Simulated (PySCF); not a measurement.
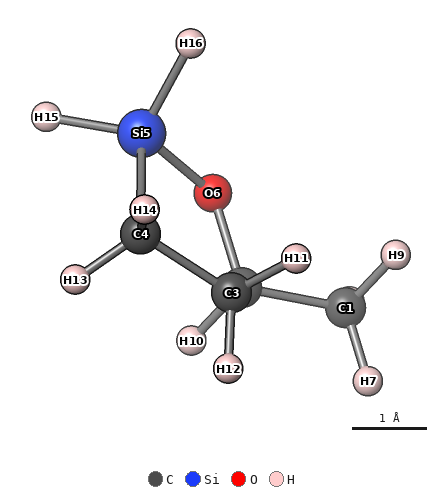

*The structure as given in the input (ball-and-stick view, seen at a tilt; atoms are numbered from 1 in the order of the input).*

NMR shielding calculation, with input and output: C$_{4}$H$_{10}$OSi

System: C$_{4}$H$_{10}$OSi.
Method: GIAO CAM-B3LYP/pcSseg-1 NMR shielding, non-relativistic, gas phase (PySCF 2.14.0).

The geometry comes from this level: GFN2-xTB. It belongs to a series of runs on one base structure; here: CAM-B3LYP/pcSseg-1; aux def2-qzvpp-jkfit. Figures and captions count atoms from 1; the log counts them from 0 in places.

## The input
```
{"job": {"kind": "nmr", "xc": "CAM-B3LYP", "basis": "pcSseg-1", "pop": false, "scf": {"aux": "def2-qzvpp-jkfit"}}, "charge": 0, "multiplicity": 1}
C      2.145609     0.063483    -0.007159
C      0.711575    -0.205892    -0.439102
C     -0.153852    -0.772932     0.693435
C     -1.614797    -0.488655     0.348075
Si    -1.461387     1.176999    -0.568179
O      0.126931     1.001738    -0.892466
H      2.620994    -0.862132     0.307254
H      2.708217     0.490297    -0.833321
H      2.156007     0.769475     0.820033
H      0.710273    -0.905918    -1.286770
H      0.107246    -0.249793     1.615757
H      0.047395    -1.835840     0.832560
H     -2.002593    -1.264441    -0.313038
H     -2.235552    -0.485209     1.240301
H     -2.223315     1.229828    -1.811793
H     -1.650350     2.347936     0.283000
```

The first line tells a small driver script what to run in PySCF; the rest is the geometry in Å.

Machine: 1 CPU thread, shared host.

Command:
```bash
OMP_NUM_THREADS=1 python <driver script> task.json out
```

## Output
```
final grid: 121688 points
cycle   1  E = -522.9458744195  dE =  8.502e-01  |g| = 7.383e-01  |ddm| = 3.425e+00
cycle   2  E = -522.8875124364  dE =  5.836e-02  |g| = 9.612e-01  |ddm| = 1.381e+00
cycle   3  E = -523.0474735254  dE = -1.600e-01  |g| = 7.660e-02  |ddm| = 8.727e-01
cycle   4  E = -523.0484683098  dE = -9.948e-04  |g| = 3.380e-02  |ddm| = 7.742e-02
cycle   5  E = -523.0487382885  dE = -2.700e-04  |g| = 4.546e-03  |ddm| = 2.910e-02
cycle   6  E = -523.0487427326  dE = -4.444e-06  |g| = 1.295e-03  |ddm| = 5.590e-03
cycle   7  E = -523.0487431434  dE = -4.108e-07  |g| = 3.352e-04  |ddm| = 1.413e-03
cycle   8  E = -523.0487431762  dE = -3.280e-08  |g| = 7.284e-05  |ddm| = 5.079e-04
cycle   9  E = -523.0487431776  dE = -1.389e-09  |g| = 1.407e-05  |ddm| = 1.233e-04
cycle  10  E = -523.0487431776  dE = -7.242e-11  |g| = 3.021e-06  |ddm| = 3.016e-05
converged SCF energy = -523.0487431776

GIAO shielding tensors (ppm)
atom      isotropic    diamagn.    paramagn.     s11        s22        s33       span
  0 C      158.484     245.309     -86.825    143.219    147.674    184.561     41.342
  1 C      104.610     243.831    -139.221     63.783    102.947    147.100     83.317
  2 C      147.700     250.676    -102.976    127.956    145.050    170.095     42.140
  3 C      172.247     252.157     -79.910    151.097    171.984    193.661     42.564
  4 Si     345.996     880.005    -534.010    284.781    334.276    418.930    134.149
  5 O      281.580     399.166    -117.586    244.695    271.219    328.825     84.131
  6 H       30.643      29.276       1.367     26.357     28.462     37.110     10.753
  7 H       29.920      28.598       1.322     25.764     27.552     36.443     10.679
  8 H       30.691      30.147       0.544     27.379     29.292     35.403      8.023
  9 H       27.744      31.703      -3.958     24.627     25.919     32.687      8.060
 10 H       30.551      33.173      -2.622     25.594     30.239     35.821     10.227
 11 H       29.777      31.795      -2.018     25.110     28.618     35.604     10.493
 12 H       30.652      31.170      -0.518     26.293     27.670     37.992     11.699
 13 H       30.793      30.317       0.475     26.165     27.933     38.280     12.115
 14 H       26.832      29.293      -2.461     23.359     24.348     32.789      9.431
 15 H       26.902      29.681      -2.779     23.244     24.436     33.026      9.782
```

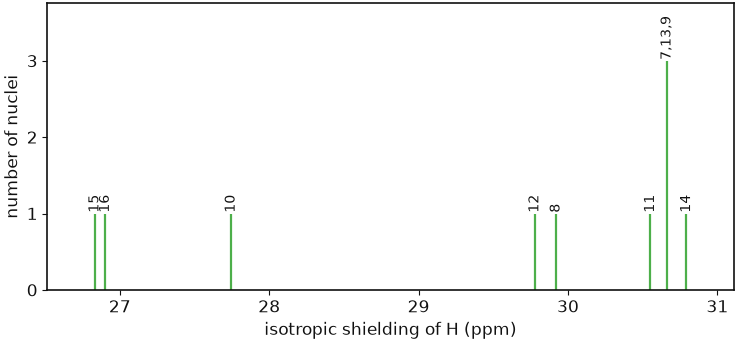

*Isotropic shieldings of the hydrogen nuclei in this fixed geometry, labelled by atom number; shielding grows to the right, so chemical shift grows to the left.*

The least shielded is H15 (26.8 ppm), the most shielded H14 (30.8 ppm).

## Key numbers

| quantity | value |
| --- | --- |
| outcome | converged |
| total energy | −523.048743 hartree |
| HOMO | −9.16 eV |
| LUMO | 1.74 eV |
| dipole moment | 1.57 D |
| isotropic shielding, C | 104.6 to 172.2 ppm |
| isotropic shielding, Si | 346.0 ppm |
| isotropic shielding, O | 281.6 ppm |
| isotropic shielding, H | 26.8 to 30.8 ppm |
| wall time | 11 s |
| peak memory | 0.88 GiB |

## Remarks

Settings noted for this run: CAM-B3LYP/pcSseg-1; aux def2-qzvpp-jkfit.

Hardware used: one thread of AMD EPYC 9R45. The machine was shared with other jobs.
